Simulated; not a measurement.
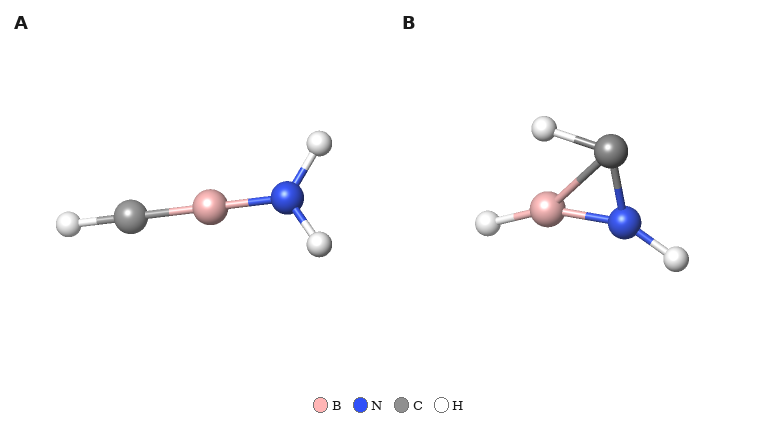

2 stationary structures of one formula. State: charge +1, singlet. Geometries: PBE-D4/def2-SVP. Electronic energies: PBE-D4/def2-SVP, without zero-point energy. No frequency run is at hand to confirm each as a minimum.

Rank them by energy, lowest first.

Answer. B is lowest (Cs); A lies 0.025 eV above it.

Timing: of two timed runs behind this (inputs of 6 atoms), the shorter took 3.9 s of wall time and the longer 12 s, on 2 threads of Arm Neoverse V2. The hosts were shared, and the program was a development build.
